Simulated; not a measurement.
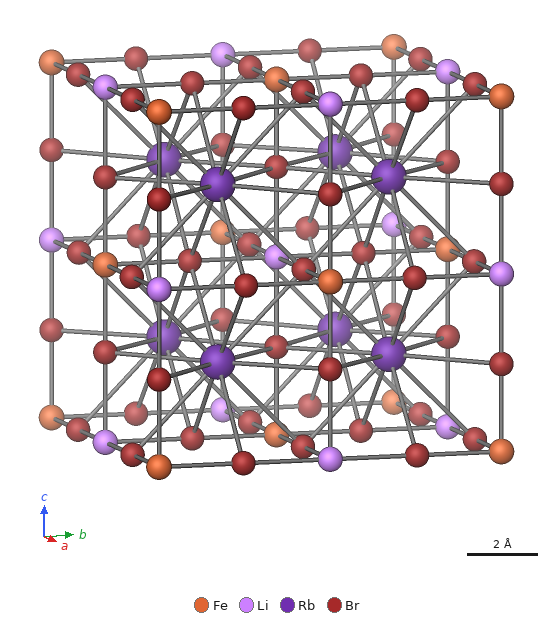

Fig. 1: The input geometry (ball-and-stick view of the cell 4 times as large as that of the calculation, set on its symmetry axes, seen slightly off an axis).

**Rb2LiFeBr6: geometry relaxation (part 1 of 2)**

The run: geometry relaxation of Rb2LiFeBr6 (Fm-3m, 10 atoms in the cell). Method and program: DFT with PBE, PAW plane waves, spin-polarised.

The structure is a generated one, with these elements put on the sites of a known structure type; it need not be a known phase. Figures and captions count atoms from 1; the log counts them from 0 in places.

### Log
```
Warning: output.stress: scf.convergence.dr2_threshold = 1e-7 eV (the SCF's general default) is looser than the 1e-9 eV advised for a printed stress (1e-10 eV for each atom of the cell: 10). What an SCF threshold leaves in a stress goes as its square root, and in the free energy as the threshold itself, and one threshold admits the most on a small cell: of the crystals measured, under no hybrid functional and no lock of the moments, on runs that ended without the residual-converged pass, on stresses that held no estimate of that error, the worst erred by over 100 MPa in a component at 1e-7 eV an atom and by under 5 at 1e-10. Every solve of this run answers to scf.convergence.dr2_threshold, and the tensor of one is reported: a single SCF on the reported geometry and on this run's grids (its basis.xc_grid and basis.ecutrho_ratio typed), with scf.convergence.dr2_threshold at 1e-9 eV or tighter, prints it and tightens no other solve. Else set scf.convergence.dr2_threshold to 1e-9 eV or tighter. The threshold is an SCF's pass mark: one that does not reach it within its budget of iterations ends unconverged, or closes short of it on a stop that the run arms, and scf.convergence.dr2_threshold's page says what that costs each kind of run
Warning: checkpoint.read: basis.xc_grid differs: saved 1, current 2 (points along each axis for each point of the dense box; where the key is left out runs that use forces, runs that use the stress, dielectric runs by a finite field, finite-displacement phonons, runs of phonons.displacement_patterns under a GGA or a meta-GGA, phonons by method: dfpt, dielectric runs by the response, runs on support functions, runs on PAW files under a meta-GGA or a hybrid on one, runs at kind: all_electron or under a hybrid on a GGA, runs under a text's formulas of a gradient, and runs on PAW files that evaluate rPW86 or Becke's exchange or LYP's correlation can take a finer level, which can go by the root key accuracy; a number is taken as typed: the saved number, typed, holds this deck to the state's level, where the deck is accepted there); the SCF iterates at this deck's level from the saved density; a trajectory continued from that state goes on on another energy surface; basis.xc_grid: 1, typed and accepted, keeps it on the saved one
Engine: dft, aarch64-unknown-linux-gnu
Pseudopotentials: kind: paw
Pseudopotential: Fe, paw, valence charge 16, recommended cutoff 420 eV (normal), Fe.paw
Pseudopotential: Li, paw, valence charge 3, recommended cutoff 420 eV (normal), Li.paw
Pseudopotential: Rb, paw, valence charge 9, recommended cutoff 420 eV (normal), Rb.paw
Pseudopotential: Br, paw, valence charge 7, recommended cutoff 420 eV (normal), Br.paw
Functional definition: PBE
  parameter kappa = 0.804
  parameter beta = 0.06672455060314922
  exchange = pbe_x(kappa = kappa, mu = beta*pi^2/3)
  correlation = pbe_c(beta = beta)
Crystal: 10 atoms, lattice volume = 275.457 Å³
Basis set: ecut = 420 eV, 5329 PW (Γ), exchange–correlation on 100×100×100 points (8 copies of the dense FFT grid, shifted against one another)
Bands: 52, of which v1, the nominal top of the filled ones, is band 40 counted from 1 (39 counted from 0)
Symmetry: 48 space group operations
Space group: Fm-3m (ITA 225), of the structure as read, at distance tolerance 6.5e-5 Å
Magnetic group: BNS 225.116 (UNI 1618), of the structure as read, at distance tolerance 6.5e-5 Å
k-points: 8 of 64
Non-local potential: Fe, projectors of the file, l = 0: 3, l = 1: 2, l = 2: 3, l = 3: 1
Non-local potential: Li, projectors of the file, l = 0: 3, l = 1: 2, l = 2: 1
Non-local potential: Rb, projectors of the file, l = 0: 3, l = 1: 2, l = 2: 2
Non-local potential: Br, projectors of the file, l = 0: 2, l = 1: 2, l = 2: 2
PAW form: soft (Blöchl's): semilocal exchange-correlation on the pseudo side does not see the compensation charge
PAW one-centre angular grid: Fe, 590 points (default); XC on 64 Gauss nodes
PAW one-centre angular grid: Li, 110 points (default); XC on 64 Gauss nodes
PAW one-centre angular grid: Rb, 110 points (default); XC on 64 Gauss nodes
PAW one-centre angular grid: Br, 110 points (default); XC on 64 Gauss nodes
Initial density: read from a saved state, or passed on in memory by an earlier SCF of this step, an earlier step, the calling program or the single point that the run made first
Starting moments: Σ|m| = 4 μB on 1 of 10 sites; this step starts from the density that it was given
Initial wavefunctions: pseudopotential atomic-orbital guess
Functional: x = pbe(κ = 0.804, μ = 0.2195149727645171), c = pbe(β = 0.06672455060314922)
iter 1 solved again at ethr=4.26e-6 eV; its pass at ethr=3.10e-3 eV (dr2=3.36e-3 eV) is discarded
SCF iter   1: F=—  HF=-27930.579738 eV  |F-HF|=—  |Δ(HF+E_count)|=         —  Δρ=2.09e-3 (↑5.20e-4 ↓2.09e-3)  dr2=5.99e-3  dr2_m=2.29e-3  M=4.993 μB ∫|m|=5.033 μB  β_m=0.30  ethr=4.26e-6  ⟨swp⟩=3.3  Hψ=6740  notcnv=0
eigensolver tolerance schedule calibrated: the retry pair's looser diagonalisation under-reported the residual by θ = 0.44 (0.15/decade); ethr = c·dr2/N_el runs at the constant in force after the calibration composes with the one it found (an armed cap, an earlier calibration), c = 4.3e-2
preconditioner: auto → Resta (q_TF=auto, 2.216 Å⁻¹)  ε∞=3.6  [insulator: Δε(μ)=0.262 eV  Ē_g=11.196 eV  σ=0.034 eV  W_gap=0.96  n_scr=58 (ndim 8)  ℏωp=18.0 eV  f_vac=0.011  D(μ)=0.20/eV (n_scr^D=0)  ε∞_Penn≈3.6]
spin=Collinear: Resta preconditioning applied to the charge; magnetization (m = ρ↑ − ρ↓) channel mixes plain (no charge-response kernel on spin).
SCF iter   2: F=—  HF=-27930.611791 eV  |F-HF|=—  |Δ(HF+E_count)|=   3.21e-2  Δρ=1.53e-3 (↑4.38e-4 ↓1.53e-3)  dr2=3.29e-3  dr2_m=1.12e-3  M=4.996 μB ∫|m|=5.036 μB  β_m=1.00  ethr=3.23e-6  ⟨swp⟩=2.0  Hψ=1647  notcnv=0
SCF iter   3: F=—  HF=-27930.640294 eV  |F-HF|=—  |Δ(HF+E_count)|=   2.85e-2  Δρ=6.85e-4 (↑6.85e-4 ↓6.24e-4)  dr2=2.93e-4  dr2_m=1.42e-4  M=4.995 μB ∫|m|=5.035 μB  β_m=0.30  ethr=1.77e-6  ⟨swp⟩=2.2  Hψ=1663  notcnv=0
SCF iter   4: F=—  HF=-27930.652579 eV  |F-HF|=—  |Δ(HF+E_count)|=   1.23e-2  Δρ=2.37e-4 (↑7.23e-5 ↓2.37e-4)  dr2=9.66e-5  dr2_m=5.31e-5  M=4.995 μB ∫|m|=5.036 μB  β_m=0.30  ethr=1.58e-7  ⟨swp⟩=2.0  Hψ=1664  notcnv=0
SCF iter   5: F=—  HF=-27930.652476 eV  |F-HF|=—  |Δ(HF+E_count)|=   1.03e-4  Δρ=7.00e-5 (↑7.00e-5 ↓4.29e-5)  dr2=1.68e-5  dr2_m=5.69e-6  M=4.995 μB ∫|m|=5.036 μB  β_m=0.30  ethr=5.20e-8  ⟨swp⟩=2.0  Hψ=1403  notcnv=0
SCF iter   6: F=—  HF=-27930.652503 eV  |F-HF|=—  |Δ(HF+E_count)|=   2.71e-5  Δρ=4.96e-5 (↑4.83e-5 ↓4.96e-5)  dr2=1.45e-7  dr2_m=5.96e-6  M=4.995 μB ∫|m|=5.036 μB  β_m=0.30  ethr=9.06e-9  ⟨swp⟩=2.0  Hψ=1117  notcnv=0
Mixer restart at iter 6: flushing history
spin-set hold released at iteration 6 (site moments contracting): the magnetisation degrees of freedom join the quasi-Newton model from the next iteration; the mixer history was flushed
SCF iter   7: F=—  HF=-27930.652514 eV  |F-HF|=—  |Δ(HF+E_count)|=   1.09e-5  Δρ=3.57e-5 (↑3.44e-5 ↓3.57e-5)  dr2=8.30e-8  dr2_m=3.06e-6  M=4.995 μB ∫|m|=5.036 μB  β_m=0.65  ethr=5.39e-11  ⟨swp⟩=12.4  Hψ=6068  notcnv=0
SCF iter   8: F=-27930.652525 eV  HF=-27930.652526 eV  |F-HF|=1.79e-8  |Δ(HF+E_count)|=   1.13e-5  Δρ=3.25e-6 (↑1.38e-6 ↓3.25e-6)  dr2=3.51e-8  dr2_m=9.23e-9  M=4.995 μB ∫|m|=5.036 μB  ethr=4.47e-11  ⟨swp⟩=11.4  Hψ=6176  notcnv=0
SCF 1 converged in 8 iterations: F = -27930.652525 eV  dr2 = 3.51e-8
  greatest PAW one-centre occupation: 1.003 electrons in one spin orbital (limit 2), on the Fe atom at site 0 (counted from 0), in its partial waves of l = 1
relax step   1: F+E_penalty+E_count = -27930.65252550 eV  Δ(F+E_penalty+E_count) = +0.000e0 eV  max|allowed force component| = 1.168e-1 eV/Å  Δτ_max = 0.0000 Å  (8 SCF iters, accepted)
Initial density: handed on by an earlier stage of this run
Initial wavefunctions: those handed on with the density
iter 1 solved again at ethr=4.79e-7 eV; its pass at ethr=3.10e-3 eV (dr2=3.78e-4 eV) is discarded
SCF iter   1: F=—  HF=-27930.654773 eV  |F-HF|=—  |Δ(HF+E_count)|=         —  Δρ=3.71e-4 (↑2.07e-4 ↓3.71e-4)  dr2=3.95e-4  dr2_m=4.94e-5  M=4.993 μB ∫|m|=5.035 μB  β_m=0.30  ethr=4.79e-7  ⟨swp⟩=3.1  Hψ=3113  notcnv=0  defer=79
preconditioner: auto → Resta (q_TF=auto, 2.216 Å⁻¹)  ε∞=3.6  [insulator: Δε(μ)=0.260 eV  Ē_g=11.222 eV  σ=0.034 eV  W_gap=0.96  n_scr=58 (ndim 8)  ℏωp=18.0 eV  f_vac=0.013  D(μ)=0.20/eV (n_scr^D=0)  ε∞_Penn≈3.6]
spin=Collinear: Resta preconditioning applied to the charge; magnetization (m = ρ↑ − ρ↓) channel mixes plain (no charge-response kernel on spin).
SCF iter   2: F=—  HF=-27930.654763 eV  |F-HF|=—  |Δ(HF+E_count)|=   9.53e-6  Δρ=3.02e-4 (↑1.21e-4 ↓3.02e-4)  dr2=2.55e-4  dr2_m=4.95e-5  M=4.993 μB ∫|m|=5.034 μB  β_m=0.49  ethr=4.79e-7  ⟨swp⟩=1.5  Hψ=808  notcnv=0  defer=79
SCF iter   3: F=—  HF=-27930.654767 eV  |F-HF|=—  |Δ(HF+E_count)|=   3.59e-6  Δρ=2.14e-4 (↑1.04e-4 ↓2.14e-4)  dr2=1.79e-4  dr2_m=1.03e-5  M=4.993 μB ∫|m|=5.035 μB  β_m=0.55  ethr=3.23e-7  ⟨swp⟩=1.7  Hψ=940  notcnv=0  defer=79
SCF iter   4: F=—  HF=-27930.654769 eV  |F-HF|=—  |Δ(HF+E_count)|=   2.86e-6  Δρ=2.60e-5 (↑1.50e-5 ↓2.60e-5)  dr2=1.84e-6  dr2_m=7.45e-7  M=4.993 μB ∫|m|=5.034 μB  β_m=0.77  ethr=2.27e-7  ⟨swp⟩=2.1  Hψ=1128  notcnv=0  defer=79
SCF iter   5: F=—  HF=-27930.654594 eV  |F-HF|=—  |Δ(HF+E_count)|=   1.75e-4  Δρ=2.45e-5 (↑4.37e-6 ↓2.45e-5)  dr2=2.19e-6  dr2_m=3.08e-7  M=4.993 μB ∫|m|=5.035 μB  β_m=0.81  ethr=2.33e-9  ⟨swp⟩=2.4  Hψ=1370  notcnv=0  defer=79
SCF iter   6: F=-27930.654594 eV  HF=-27930.654594 eV  |F-HF|=5.07e-9  |Δ(HF+E_count)|=   1.39e-7  Δρ=1.15e-6 (↑7.13e-7 ↓1.15e-6)  dr2=7.95e-9  dr2_m=8.59e-10  M=4.993 μB ∫|m|=5.035 μB  ethr=1.27e-10  ⟨swp⟩=16.3  Hψ=6502  notcnv=0
SCF 2 converged in 6 iterations: F = -27930.654594 eV  dr2 = 7.95e-9
relax step   2: F+E_penalty+E_count = -27930.65459394 eV  Δ(F+E_penalty+E_count) = -2.068e-3 eV  max|allowed force component| = 8.107e-2 eV/Å  Δτ_max = 0.0186 Å  (6 SCF iters, accepted)
SCF iter   1: F=—  HF=-27930.656601 eV  |F-HF|=—  |Δ(HF+E_count)|=         —  Δρ=1.46e-4 (↑8.41e-5 ↓1.46e-4)  dr2=6.04e-5  dr2_m=8.50e-6  M=4.994 μB ∫|m|=5.035 μB  β_m=0.30  ethr=7.92e-7  ⟨swp⟩=3.1  Hψ=2178  notcnv=0  defer=79
preconditioner: auto → Resta (q_TF=auto, 2.216 Å⁻¹)  ε∞=3.6  [insulator: Δε(μ)=0.269 eV  Ē_g=11.212 eV  σ=0.034 eV  W_gap=0.96  n_scr=58 (ndim 8)  ℏωp=18.0 eV  f_vac=0.013  D(μ)=0.18/eV (n_scr^D=0)  ε∞_Penn≈3.6]
spin=Collinear: Resta preconditioning applied to the charge; magnetization (m = ρ↑ − ρ↓) channel mixes plain (no charge-response kernel on spin).
SCF iter   2: F=—  HF=-27930.656426 eV  |F-HF|=—  |Δ(HF+E_count)|=   1.75e-4  Δρ=1.18e-4 (↑5.11e-5 ↓1.18e-4)  dr2=3.78e-5  dr2_m=7.82e-6  M=4.994 μB ∫|m|=5.035 μB  β_m=0.54  ethr=7.65e-8  ⟨swp⟩=1.1  Hψ=961  notcnv=0  defer=79
SCF iter   3: F=—  HF=-27930.656427 eV  |F-HF|=—  |Δ(HF+E_count)|=   1.02e-6  Δρ=8.30e-5 (↑3.93e-5 ↓8.30e-5)  dr2=2.85e-5  dr2_m=1.54e-6  M=4.994 μB ∫|m|=5.035 μB  β_m=0.59  ethr=4.78e-8  ⟨swp⟩=1.7  Hψ=937  notcnv=0  defer=79
SCF iter   4: F=—  HF=-27930.656426 eV  |F-HF|=—  |Δ(HF+E_count)|=   1.20e-6  Δρ=9.90e-6 (↑6.19e-6 ↓9.90e-6)  dr2=2.55e-7  dr2_m=1.15e-7  M=4.994 μB ∫|m|=5.035 μB  β_m=0.79  ethr=3.61e-8  ⟨swp⟩=1.6  Hψ=970  notcnv=0  defer=79
SCF iter   5: F=—  HF=-27930.656426 eV  |F-HF|=—  |Δ(HF+E_count)|=   2.07e-7  Δρ=1.11e-5 (↑2.18e-6 ↓1.11e-5)  dr2=5.03e-7  dr2_m=5.61e-8  M=4.994 μB ∫|m|=5.035 μB  β_m=0.79  ethr=1.27e-10  ⟨swp⟩=16.6  Hψ=6315  notcnv=0
SCF iter   6: F=-27930.656426 eV  HF=-27930.656426 eV  |F-HF|=9.60e-10  |Δ(HF+E_count)|=   4.41e-8  Δρ=4.15e-7 (↑2.87e-7 ↓4.15e-7)  dr2=1.18e-9  dr2_m=9.86e-11  M=4.994 μB ∫|m|=5.035 μB  ethr=1.27e-10  ⟨swp⟩=6.9  Hψ=5241  notcnv=0
SCF 3 converged in 6 iterations: F = -27930.656426 eV  dr2 = 1.18e-9
relax step   3: F+E_penalty+E_count = -27930.65642583 eV  Δ(F+E_penalty+E_count) = -1.832e-3 eV  max|allowed force component| = 1.483e-3 eV/Å  Δτ_max = 0.0074 Å  (6 SCF iters, accepted)
```

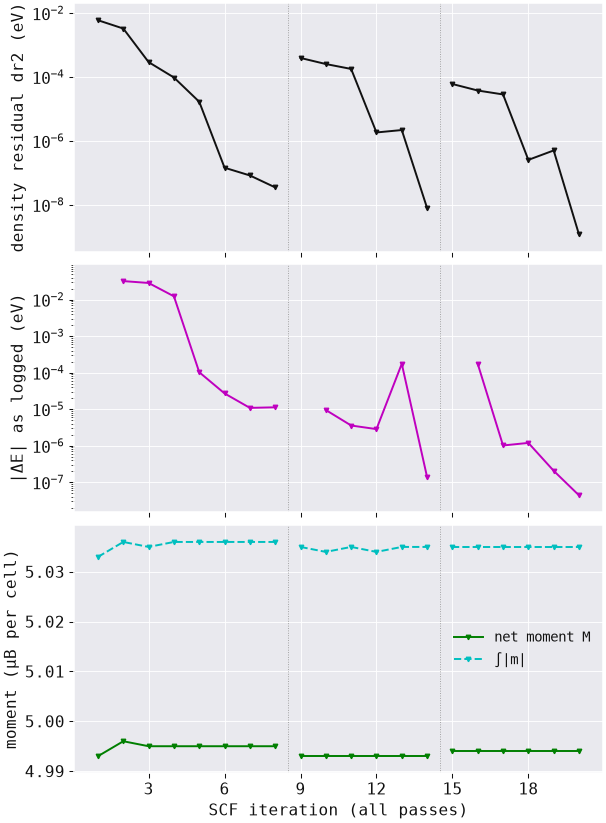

Fig. 2: Convergence of the self-consistent field: density residual dr2, size of the energy change and magnetic moment against the SCF iteration. The dotted lines part the SCF passes of the relaxation: geometry steps, rejected trials and re-solves on a re-selected basis. The passes take 8, 6 and 6 iterations. The net moment stays at 5.0 μB per cell.

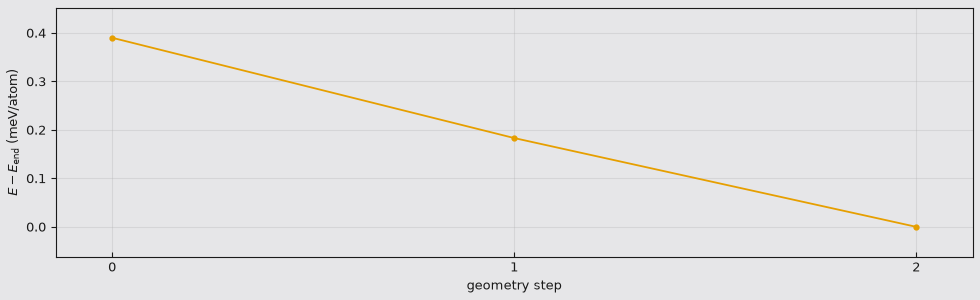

Fig. 3: Progress of the relaxation, step by step (the first geometry is step 0 here and step 1 in the log). The energy falls by 0.4 meV per atom in 2 geometry steps. Largest force component: 0.12 eV/Å at the start, 0.0015 eV/Å at the end. The largest moves, 0.011 Å, are those of Br5, Br6, Br7, Br8, Br9 and Br10. Rb and Li and Fe stay in place. The lattice vectors keep their values. Distances before and after: Li2–Br10 2.620 → 2.631 Å, Fe1–Br10 2.544 → 2.533 Å. The space group stays Fm-3m (No. 225). (Atoms are counted from 1 in the order of the input.)

```
SCF converged after 6 iterations
Magnetization: 4.9939 μB (41.9969 up, 37.0031 down)
Absolute magnetization: 5.0314 μB (∫|ρ↑−ρ↓|, with the PAW one-centre terms)
Spin contamination: 0.0077 ħ² per cell (⟨S²⟩ above its minimum at these occupations)
Per-site moments (μB) at R_I (Å): [(3.771757734433226, 1.0448738456349853), (0.034923429734597854, 1.0853826206150141), (0.0030542703532731186, 1.5064549599017438), (0.003054270353273065, 1.5064549599017438), (0.12250753206326018, 1.0448738456349858), (0.12250753206325993, 1.0448738456349853), (0.12250753206326016, 1.0448738456349858), (0.12250753206325996, 1.0448738456349853), (0.12250753206326012, 1.0448738456349858), (0.12250753206326, 1.0448738456349853)]
Free energy (F): -27930.656426 eV
Harris-Foulkes:  -27930.656426 eV  (|F-HF|=9.60e-10)
Internal energy: -27930.655215 eV  (E = F + TS)
E sigma→0 (E₀):  -27930.655821 eV
Entropy (-TS):   -0.001210 eV (-0.121 meV/atom)
Fermi energy:    4.093179 eV
--- Per-component energies (eV) ---
  E_band       = -748.127171
  E_kinetic    = 1551.052411
  E_local      = -6468.425873  (includes V_loc(G=0)·N_el)
  E_nonlocal   = 962.627846
  E_hartree    = 2362.669562
  E_xc         = -1976.794159
  E_vxc        = -1060.698302  (∫ρ·V_xc dr)
  E_paw        = -20105.794528  (= ΣΔE_a)
  E_vpaw       = -458.023493  (= ΣTr[D̂ρ^β])
  E_aug_tail   = 0.000635  (compensation charges beyond the density's cutoff)
  E_ewald      = -4255.991110
  E_smearing   = -0.001210  (= −TS)
  E_closure    = -0.000000  (closes the sum)
  Σ components = -27930.656426   (vs F -27930.656426, Δ=0.00e0)
```

Cost: the run behind this (10 atoms in its input) took 55 s (wall time) on 2 threads of Arm Neoverse V2, with a peak memory of 0.69 GiB. The command was `dft run input.yaml --threads 2 --pin off --max-ram 4096MiB --backend cpu --events-out ev --progress --plain --runs-dir out`. The host was shared, and the program was a development build.
